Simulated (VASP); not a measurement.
# ZrNi: which input changes matter

Aim: change the input of a sound run on ZrNi piece by piece and see what each change does. All runs use PBEsol. The start is a cell from a database of measured crystal structures.

Main program and level: VASP 6.6.1; PBEsol, spin-polarised from a ferromagnetic start; plane waves and PAW (Zr_sv, Ni).

### Step 1. The structure

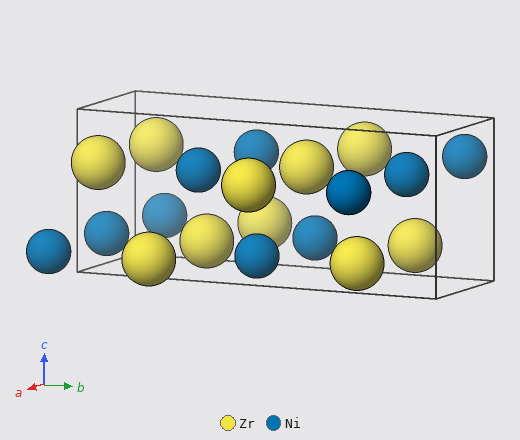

Start, viewed from a free direction; zirconium yellow, nickel blue. 2×1×1 cells are drawn. This picture shows the conventional cell, with its axes. Some periodic images of atoms are drawn too.

As a file:

```
Zr Ni
1.0
     3.26800    0.00000    0.00000
     0.00000    0.00000    4.10100
     1.63400   -4.96850    0.00000
Zr Ni
2 2
Direct
  0.36090 0.25000 0.27820
  0.63910 0.75000 0.72180
  0.08170 0.25000 0.83660
  0.91830 0.75000 0.16340
```

### Step 2. Reference run

A single point writes out density, ELF and potential. PBEsol restores the gradient expansion of exchange and is tuned for the cells of solids.

INCAR

```
SYSTEM = ZrNi
PREC = Accurate
ENCUT = 400
EDIFF = 1E-06
NELM = 100
ISMEAR = -1
SIGMA = 0.05
LREAL = .FALSE.
ALGO = Normal
GGA = PS
NBANDS = 32
ISPIN = 2
MAGMOM = 0 0 1 1
LASPH = .TRUE.
LMAXMIX = 4
LORBIT = 11
LWAVE = .FALSE.
LCHARG = .TRUE.
ISIF = 2
LELF = .TRUE.
LVHAR = .TRUE.
```

POSCAR

```
ZrNi
1.0
    3.2680000000      0.0000000000      0.0000000000
    0.0000000000      0.0000000000      4.1010000000
    1.6340000000     -4.9685000000      0.0000000000
Zr Ni
2 2
Direct
    0.3609000000      0.2500000000      0.2782000000
    0.6391000000      0.7500000000      0.7218000000
    0.0817000000      0.2500000000      0.8366000000
    0.9183000000      0.7500000000      0.1634000000
```

KPOINTS

```
Automatic mesh
0
Gamma
7 6 7
0 0 0
```

PAW data sets: Zr_sv and Ni (PBE family, release 64).

Run with:

```console
$ mpirun -np 4 vasp_std
```

The program printed:

```text
[banner, memory and clock lines left out]
running    4 mpi-ranks, on    1 nodes
 distrk:  each k-point on    4 cores,    1 groups
 distr:  one band on    1 cores,    4 groups

 POSCAR found type information on POSCAR ZrNi
 POSCAR found :  2 types and       4 ions
|                                                                             |
|               ----> ADVICE to this user running VASP <----                  |
|                                                                             |
|     You enforced a specific xc type in the INCAR file but a different       |
|     [... a line on the potential file left out ...]
|     I HOPE YOU KNOW WHAT YOU ARE DOING!                                     |
|                                                                             |

 LDA part: xc-table for (Slater+PW92), standard interpolation
 POSCAR, INCAR and KPOINTS ok, starting setup
 FFT: planning ... GRIDC
 FFT: planning ... GRID_SOFT
 FFT: planning ... GRID
 WAVECAR not read
 entering main loop
       N       E                     dE             d eps       ncg     rms          rms(c)
DAV:   1     0.393166715433E+03    0.39317E+03   -0.17797E+04  8200   0.134E+03
DAV:   2    -0.475382195809E-01   -0.39321E+03   -0.37668E+03  8688   0.377E+02
DAV:   3    -0.327351542281E+02   -0.32688E+02   -0.31515E+02 12776   0.112E+02
DAV:   4    -0.356669547111E+02   -0.29318E+01   -0.29160E+01 12048   0.233E+01
DAV:   5    -0.357564629464E+02   -0.89508E-01   -0.89500E-01 11864   0.407E+00    0.272E+01
DAV:   6    -0.430314236418E+02   -0.72750E+01   -0.77994E+01  8928   0.106E+02    0.276E+01
DAV:   7    -0.323670573826E+02    0.10664E+02   -0.26894E+01 11360   0.590E+01    0.641E+00
DAV:   8    -0.326709462685E+02   -0.30389E+00   -0.37253E+00 11656   0.121E+01    0.706E+00
DAV:   9    -0.323220958196E+02    0.34885E+00   -0.17271E+00 11360   0.150E+01    0.180E+00
DAV:  10    -0.323178272165E+02    0.42686E-02   -0.74813E-02 10024   0.246E+00    0.953E-01
DAV:  11    -0.323155154008E+02    0.23118E-02   -0.11455E-02 12120   0.754E-01    0.396E-01
DAV:  12    -0.323153922607E+02    0.12314E-03   -0.89754E-04 11112   0.189E-01    0.246E-01
DAV:  13    -0.323150522446E+02    0.34002E-03   -0.55473E-04 10304   0.273E-01    0.918E-02
DAV:  14    -0.323150240650E+02    0.28180E-04   -0.87060E-05 12072   0.708E-02    0.445E-02
DAV:  15    -0.323150099865E+02    0.14078E-04   -0.18859E-05 10968   0.448E-02    0.131E-02
DAV:  16    -0.323150081002E+02    0.18864E-05   -0.46423E-06  8016   0.197E-02    0.283E-03
DAV:  17    -0.323150079409E+02    0.15925E-06   -0.40577E-07  4880   0.491E-03
   1 F= -.32315008E+02 E0= -.32304174E+02  d E =-.216671E-01  mag=     0.0000
```

Run time: 26 s. Hardware: 4 MPI ranks of Intel Xeon 6975P-C (Granite Rapids), shared host; peak memory 0.64 GiB.

Lines that name or quote the potential files are left out of all logs, and their timing lines are given in words.

Parts of OUTCAR (step 2):

```text
ion  position               nearest neighbor table
   1  0.361  0.250  0.278-   4 2.68   4 2.68   4 2.68   4 2.68   3 2.74   3 2.74   3 2.77   2 3.43
                             2 3.43   2 3.43   2 3.43   2 3.44   2 3.44
   2  0.639  0.750  0.722-   3 2.68   3 2.68   3 2.68   3 2.68   4 2.74   4 2.74   4 2.77   1 3.43
                             1 3.43   1 3.43   1 3.43   1 3.44   1 3.44
   3  0.082  0.250  0.837-   4 2.62   4 2.62   2 2.68   2 2.68   2 2.68   2 2.68   1 2.74   1 2.74
                             1 2.77
   4  0.918  0.750  0.163-   3 2.62   3 2.62   1 2.68   1 2.68   1 2.68   1 2.68   2 2.74   2 2.74
                             2 2.77

  LATTYP: Found a base centered orthorhombic cell.
 ALAT       =     3.2680000000
 B/A-ratio  =     3.0406976744
 C/A-ratio  =     1.2548959608

 Subroutine GETGRP returns: Found  8 space group operations
 (whereof  4 operations were pure point group operations)

The static configuration has the point symmetry C_2h.
 The point group associated with its full space group is D_2h.

 Found     64 irreducible k-points:

   k-points           NKPTS =     64   k-points in BZ     NKDIM =     64   number of bands    NBANDS=     32

   dimension x,y,z NGX =    24 NGY =   28 NGZ =   36
   dimension x,y,z NGXF=    48 NGYF=   56 NGZF=   72

   ENCUT  =  400.0 eV  29.40 Ry    5.42 a.u.   5.33  6.69  8.53*2*pi/ulx,y,z

   NELECT =      44.0000    total number of electrons

 k-points in reciprocal lattice and weights: Automatic mesh
   0.00000000  0.00000000  0.00000000       0.003
   0.14285714  0.00000000  0.00000000       0.014
   0.28571429  0.00000000 -0.00000000       0.014
   0.42857143  0.00000000  0.00000000       0.014
   0.00000000  0.16666667  0.00000000       0.007
   0.14285714  0.16666667  0.00000000       0.027
   0.28571429  0.16666667 -0.00000000       0.027
   0.42857143  0.16666667  0.00000000       0.027
   0.00000000  0.33333333  0.00000000       0.007
[...]
0.00000000  0.50000000  0.42857143       0.007
  -0.14285714  0.50000000  0.42857143       0.007

 average (electrostatic) potential at core
       1 -74.1230       2 -74.1230       3 -82.0244       4 -82.0244

 E-fermi :   9.2879

 spin component 1
 k-point     1 :       0.0000    0.0000    0.0000
  band No.  band energies     occupation
    ...
     16       7.1453      1.00000
     17       7.3342      1.00000
     18       7.4508      1.00000
     19       7.5862      1.00000
     20       7.7356      1.00000
     21       9.3141      0.37205
     22       9.6413      0.00085
     23       9.7948      0.00004
     24      10.3096      0.00000
     25      11.5183      0.00000
    ...

 k-point     2 :       0.1429    0.0000    0.0000
  band No.  band energies     occupation
    ...
     17       7.3106      1.00000
     18       7.4963      1.00000
     19       7.5332      1.00000
     20       7.6930      1.00000
     21       8.8116      0.99993
     22       9.5489      0.00538
     23       9.8696      0.00001
     24      10.4312      0.00000
     25      10.5419      0.00000
     26      11.4954      0.00000
    ...

 k-point     3 :       0.2857    0.0000   -0.0000
  band No.  band energies     occupation
    ...
     18       7.5579      1.00000
     19       7.5913      1.00000
     20       7.6931      1.00000
     21       8.3892      1.00000
     22       8.9384      0.99908
     23       9.3821      0.13195
     24      10.2700      0.00000
     25      10.7932      0.00000
     26      11.1687      0.00000
     27      11.6565      0.00000
    ...

 k-point     4 :       0.4286    0.0000    0.0000
  band No.  band energies     occupation
    ...
     19       7.7730      1.00000
     20       7.9207      1.00000
     21       8.0677      1.00000
     22       8.4603      1.00000
     23       9.1323      0.95739
     24      10.0929      0.00000
     25      10.2084      0.00000
     26      11.3273      0.00000
     27      11.5171      0.00000
     28      12.9106      0.00000
    ...

 k-point     5 :       0.0000    0.1667    0.0000
  band No.  band energies     occupation
    ...
     17       7.4291      1.00000
     18       7.4716      1.00000
     19       7.5173      1.00000
     20       7.5450      1.00000
     21       9.1814      0.89391
     22       9.5286      0.00805
     23       9.7416      0.00011
     24      10.1079      0.00000
     25      10.9959      0.00000
     26      11.4395      0.00000
    ...

 k-point     6 :       0.1429    0.1667    0.0000
  band No.  band energies     occupation
    ...
     18       7.4700      1.00000
     19       7.5366      1.00000
     20       7.5978      1.00000
     21       8.9461      0.99893
     22       9.2554      0.65719
     23       9.6347      0.00097
     24      10.2271      0.00000
     25      10.4973      0.00000
     26      11.0208      0.00000
     27      11.7802      0.00000
    ...

  Total       -1.8414394     -1.9884413     -2.1286006      0.0000000      0.0000000      0.0000000
  in kB      -44.3068538    -47.8438650    -51.2162346      0.0000000      0.0000000      0.0000000
  external PRESSURE =     -47.7889845 kB  Pullay stress =       0.0000000 kB

  energy-cutoff  :      400.00
  volume of cell :       66.59
      direct lattice vectors                 reciprocal lattice vectors
     3.268000000  0.000000000  0.000000000     0.305997552  0.100633994  0.000000000
     0.000000000  0.000000000  4.101000000     0.000000000  0.000000000  0.243842965
     1.634000000 -4.968500000  0.000000000     0.000000000 -0.201267988  0.000000000

 POSITION                                       TOTAL-FORCE (eV/Angst)
 -----------------------------------------------------------------------------------
      1.63400     -1.38224      1.02525         0.000000      0.091042      0.000000
      3.26800     -3.58626      3.07575        -0.000000     -0.091042     -0.000000
      1.63400     -4.15665      1.02525         0.000000      0.019687      0.000000
      3.26800     -0.81185      3.07575        -0.000000     -0.019687     -0.000000
 -----------------------------------------------------------------------------------
    total drift:                                0.000000     -0.000000      0.000000

  FREE ENERGIE OF THE ION-ELECTRON SYSTEM (eV)
  ---------------------------------------------------
  free  energy   TOTEN  =       -32.3150079409 eV

  energy  without entropy=      -32.2933408710  energy(sigma->0) =      -32.30417441

 total charge
# of ion       s       p       d       tot
------------------------------------------
    1        2.222   5.984   1.574   9.779
    2        2.222   5.984   1.574   9.779
    3        0.598   0.470   8.315   9.383
    4        0.598   0.470   8.315   9.383
--------------------------------------------------
tot          5.639  12.907  19.777  38.323

 magnetization (x)
# of ion       s       p       d       tot
------------------------------------------
    1       -0.000   0.000  -0.000  -0.000
    2       -0.000   0.000  -0.000  -0.000
    3        0.000  -0.000   0.000   0.000
    4        0.000  -0.000   0.000   0.000
--------------------------------------------------
tot         -0.000  -0.000   0.000   0.000

[... 6 further parts left out ...]
```

The moments of the start collapse, so the state is non-magnetic; other starts or orders were not tried. With spin, VASP writes an ELF for each channel. The k-mesh is coarse for a metal. The PAW data sets were made with PBE, which is usual practice but a small mismatch for other functionals. At this level the cell is under a tension of 4.8 GPa, so at these settings it is away from equilibrium.

Numbers from this step:

* SCF cycles: 17
* electrons: 44
* bands: 32
* irreducible k-points: 64
* symmetry operations: 8
* free energy (TOTEN): -32.32 eV
* energy at zero smearing: -32.30 eV
* Fermi energy: 9.288 eV
* pressure: -4.779 GPa
* metallic: yes

The spin moment in the PAW sphere vanishes on all atoms.

Force by atom:

| atom | x (eV/Å) | y (eV/Å) | z (eV/Å) | size |
| --- | --- | --- | --- | --- |
| Zr1 | 0.0000 | 0.0910 | 0.0000 | 0.0910 |
| Zr2 | 0.0000 | -0.0910 | 0.0000 | 0.0910 |
| Ni3 | 0.0000 | 0.0197 | 0.0000 | 0.0197 |
| Ni4 | 0.0000 | -0.0197 | 0.0000 | 0.0197 |

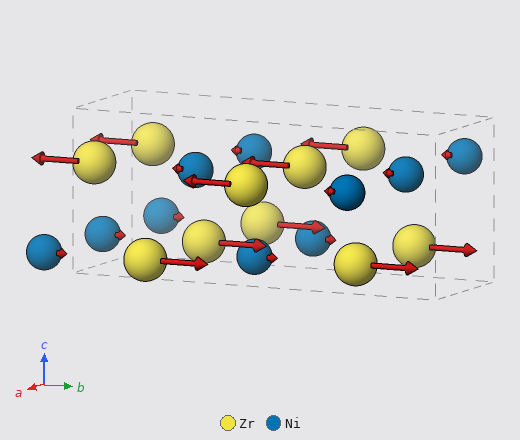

Force as arrows, the longest 0.0910 eV/Å. 2×1×1 conventional cells are drawn. Some periodic images of atoms are drawn too.

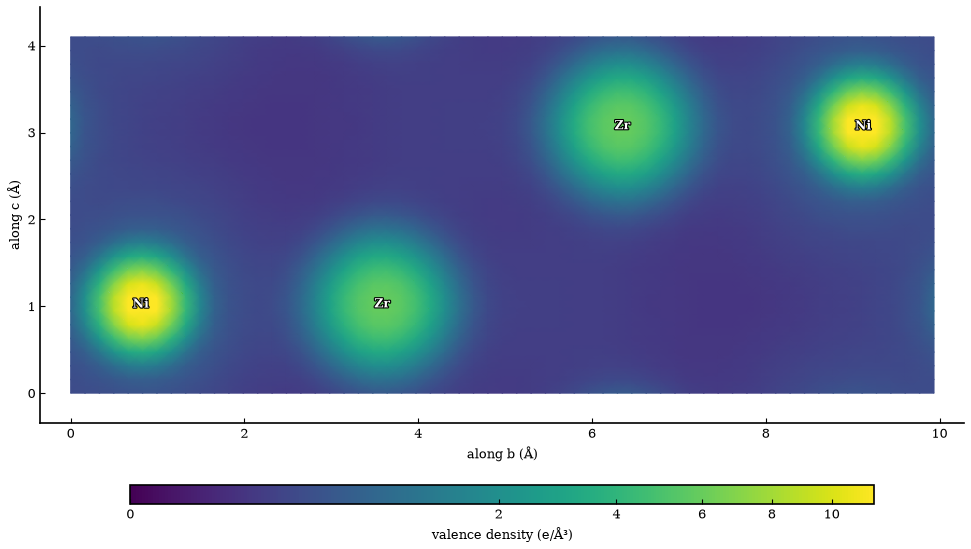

Valence density in the bc plane of the conventional cell at fractional x = 0.000, with atoms of Zr and Ni within 0.2 Å of it. It is the smooth field of the valence electrons, not physical close to the nuclei. The colour scale is stretched toward low values.

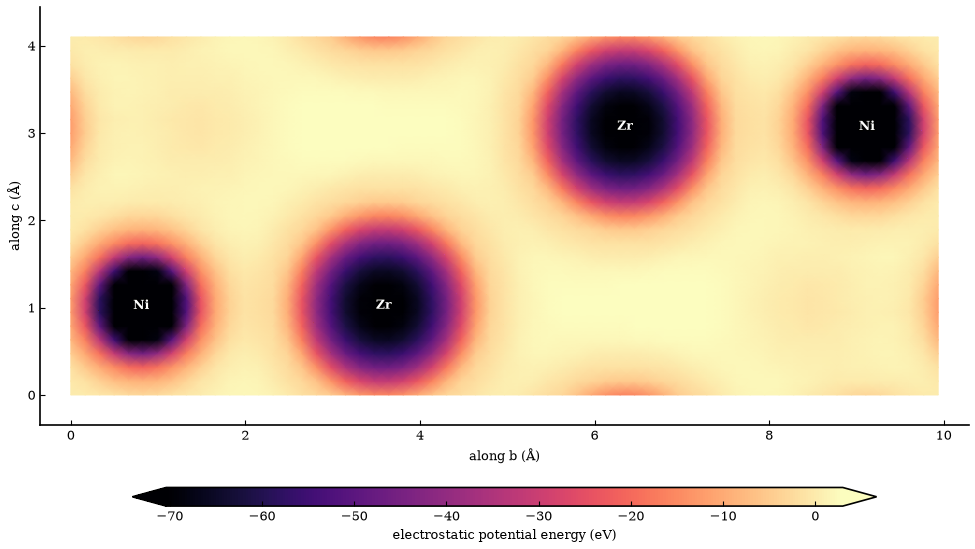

Electrostatic potential energy in the bc plane of the conventional cell at fractional x = 0.000, with atoms of Zr and Ni within 0.2 Å of it. With pseudopotentials it is smooth inside the atoms' cores, unlike the true potential.

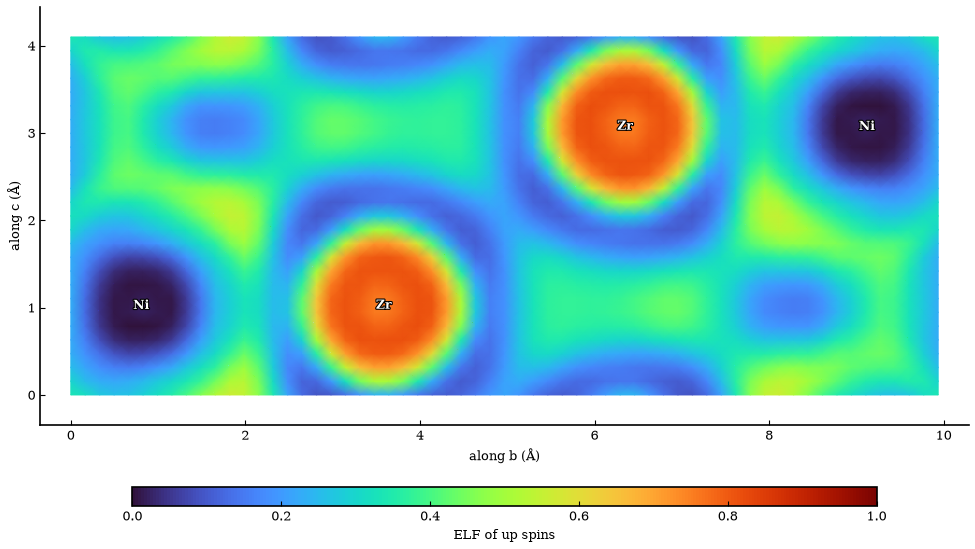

ELF of up spins in the bc plane of the conventional cell at fractional x = 0.000, with atoms of Zr and Ni within 0.2 Å of it. It is the smooth field of the valence electrons, not physical close to the nuclei.

The pressure is -4.78 GPa and the largest force 0.091 eV/Å, so the cell is not at a minimum at these settings.

### Step 3. Self-consistent run (PBEsol), changed input

A single point gives energy, forces and stress at these settings. Some settings are moved from the usual, to see what they do.

Changes to INCAR since step 2:

```diff
@@ -17,5 +17,5 @@
 LWAVE = .FALSE.
-LCHARG = .TRUE.
+LCHARG = .FALSE.
+KPAR = 4
 ISIF = 2
-LELF = .TRUE.
-LVHAR = .TRUE.
+ISYM = -1
```

POSCAR is that of step 2.

KPOINTS is that of step 2.

Run with:

```console
$ mpirun -np 4 vasp_std
```

The program printed:

```text
[banner, memory and clock lines left out]
running    4 mpi-ranks, on    1 nodes
 distrk:  each k-point on    1 cores,    4 groups
 distr:  one band on    1 cores,    1 groups

 POSCAR found type information on POSCAR ZrNi
 POSCAR found :  2 types and       4 ions
 [... a notice as in an earlier step ...]

 LDA part: xc-table for (Slater+PW92), standard interpolation
 POSCAR, INCAR and KPOINTS ok, starting setup
 FFT: planning ... GRIDC
 FFT: planning ... GRID_SOFT
 FFT: planning ... GRID
 WAVECAR not read
 entering main loop
       N       E                     dE             d eps       ncg     rms          rms(c)
DAV:   1     0.394584093509E+03    0.39458E+03   -0.17814E+04 37696   0.134E+03
DAV:   2     0.880211314779E-02   -0.39458E+03   -0.37806E+03 39752   0.378E+02
DAV:   3    -0.328662817899E+02   -0.32875E+02   -0.31632E+02 59184   0.112E+02
DAV:   4    -0.356673761488E+02   -0.28011E+01   -0.27861E+01 55496   0.232E+01
DAV:   5    -0.357566004970E+02   -0.89224E-01   -0.89217E-01 55168   0.406E+00    0.272E+01
DAV:   6    -0.430308374531E+02   -0.72742E+01   -0.77986E+01 40240   0.106E+02    0.276E+01
DAV:   7    -0.323670041926E+02    0.10664E+02   -0.26896E+01 52592   0.590E+01    0.641E+00
DAV:   8    -0.326708956128E+02   -0.30389E+00   -0.37237E+00 53664   0.121E+01    0.706E+00
DAV:   9    -0.323220754212E+02    0.34882E+00   -0.17208E+00 52456   0.150E+01    0.179E+00
DAV:  10    -0.323177859408E+02    0.42895E-02   -0.75099E-02 46616   0.247E+00    0.948E-01
DAV:  11    -0.323161606749E+02    0.16253E-02   -0.14413E-02 58856   0.148E+00    0.484E-01
DAV:  12    -0.323163305120E+02   -0.16984E-03   -0.12333E-02 55088   0.211E+00    0.435E-01
DAV:  13    -0.323152958785E+02    0.10346E-02   -0.36769E-03 52464   0.118E+00    0.218E-01
DAV:  14    -0.323150468580E+02    0.24902E-03   -0.58086E-04 44864   0.245E-01    0.831E-02
DAV:  15    -0.323150206770E+02    0.26181E-04   -0.73111E-05 55176   0.687E-02    0.379E-02
DAV:  16    -0.323150105174E+02    0.10160E-04   -0.11607E-05 48824   0.354E-02    0.143E-02
DAV:  17    -0.323150083570E+02    0.21603E-05   -0.32979E-06 28360   0.194E-02    0.324E-03
DAV:  18    -0.323150081628E+02    0.19424E-06   -0.10389E-06 23080   0.599E-03
   1 F= -.32315008E+02 E0= -.32304174E+02  d E =-.216674E-01  mag=     0.0001
```

Elapsed: 96 s, on 4 MPI ranks; peak memory 2.6 GiB.

OUTCAR, selected parts (step 3):

```text
 Found    294 irreducible k-points:

   k-points           NKPTS =    294   k-points in BZ     NKDIM =    294   number of bands    NBANDS=     32

   NELECT =      44.0000    total number of electrons

 E-fermi :   9.2879

 spin component 1
 k-point     1 :       0.0000    0.0000    0.0000
  band No.  band energies     occupation
    ...
     16       7.1453      1.00000
     17       7.3342      1.00000
     18       7.4508      1.00000
     19       7.5862      1.00000
     20       7.7356      1.00000
     21       9.3141      0.37203
     22       9.6413      0.00085
     23       9.7948      0.00004
     24      10.3096      0.00000
     25      11.5183      0.00000
    ...

 k-point     2 :       0.1429    0.0000    0.0000
  band No.  band energies     occupation
    ...
     17       7.3106      1.00000
     18       7.4963      1.00000
     19       7.5332      1.00000
     20       7.6931      1.00000
     21       8.8116      0.99993
     22       9.5489      0.00538
     23       9.8696      0.00001
     24      10.4312      0.00000
     25      10.5419      0.00000
     26      11.4954      0.00000
    ...

 k-point     3 :       0.2857    0.0000   -0.0000
  band No.  band energies     occupation
    ...
     18       7.5579      1.00000
     19       7.5914      1.00000
     20       7.6931      1.00000
     21       8.3892      1.00000
     22       8.9384      0.99908
     23       9.3821      0.13195
     24      10.2700      0.00000
     25      10.7932      0.00000
     26      11.1687      0.00000
     27      11.6565      0.00000
    ...

 k-point     4 :       0.4286    0.0000    0.0000
  band No.  band energies     occupation
    ...
     19       7.7731      1.00000
     20       7.9207      1.00000
     21       8.0677      1.00000
     22       8.4603      1.00000
     23       9.1323      0.95738
     24      10.0929      0.00000
     25      10.2084      0.00000
     26      11.3273      0.00000
     27      11.5171      0.00000
     28      12.9106      0.00000
    ...

  Total       -1.8438050     -1.9907432     -2.1306597     -0.0001592      0.0000003      0.0000006
  in kB      -44.3637711    -47.8992487    -51.2657797     -0.0038305      0.0000078      0.0000141
  external PRESSURE =     -47.8429332 kB  Pullay stress =       0.0000000 kB

 POSITION                                       TOTAL-FORCE (eV/Angst)
 -----------------------------------------------------------------------------------
      1.63400     -1.38224      1.02525         0.000009      0.091043      0.000000
      3.26800     -3.58626      3.07575        -0.000009     -0.091033     -0.000000
      1.63400     -4.15665      1.02525         0.000188      0.019722     -0.000000
      3.26800     -0.81185      3.07575        -0.000188     -0.019732      0.000000
 -----------------------------------------------------------------------------------
    total drift:                                0.000000      0.000011     -0.000001

  FREE ENERGIE OF THE ION-ELECTRON SYSTEM (eV)
  ---------------------------------------------------
  free  energy   TOTEN  =       -32.3150081628 eV

  energy  without entropy=      -32.2933408063  energy(sigma->0) =      -32.30417448

 magnetization (x)
# of ion       s       p       d       tot
------------------------------------------
    1        0.000   0.000  -0.000  -0.000
    2        0.000   0.000  -0.000  -0.000
    3        0.000  -0.000   0.000   0.000
    4        0.000  -0.000   0.000   0.000
--------------------------------------------------
tot          0.000  -0.000   0.000   0.000

[... 5 parts as in an earlier step ...]

[... 10 further parts left out ...]
```

ISYM = -1 switches symmetry off, which costs time and should not change a single point.

This step gave:

- SCF cycles: 18
- irreducible k-points: 294
- pressure: -4.784 GPa

Force by atom:

| atom | x (eV/Å) | y (eV/Å) | z (eV/Å) | size |
| --- | --- | --- | --- | --- |
| Zr1 | 0.0000 | 0.0910 | 0.0000 | 0.0910 |
| Zr2 | 0.0000 | -0.0910 | 0.0000 | 0.0910 |
| Ni3 | 0.0002 | 0.0197 | 0.0000 | 0.0197 |
| Ni4 | -0.0002 | -0.0197 | 0.0000 | 0.0197 |

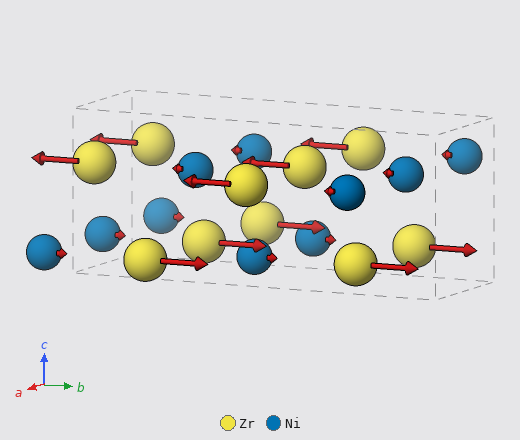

Force as arrows, the longest 0.0910 eV/Å. 2×1×1 conventional cells are drawn. Some periodic images of atoms are drawn too.

Against the reference run the energy at zero smearing moves by -0.00 meV an atom and the pressure by -0.01 GPa.

(Continued in part 2 of 4.)

[Lines on the potential files, build, host, timing and source positions are cut from VASP's logs without a mark.]

[Logs are printed without paths, hosts, clocks, repeated set-up lines and the standing remarks that a program may print on its own settings, such as how far it seeks lower states.]

[Hosts, paths, dates, database ids (printed as entryN), source tags and the programs' standing remarks are cut or masked in the printed files.]

[A measured line is paired with the nearest computed mode of its activity, which favours agreement.]

[In band tables of VASP the shares of atoms and orbitals are scaled to a sum of 1 inside the atoms' spheres.]
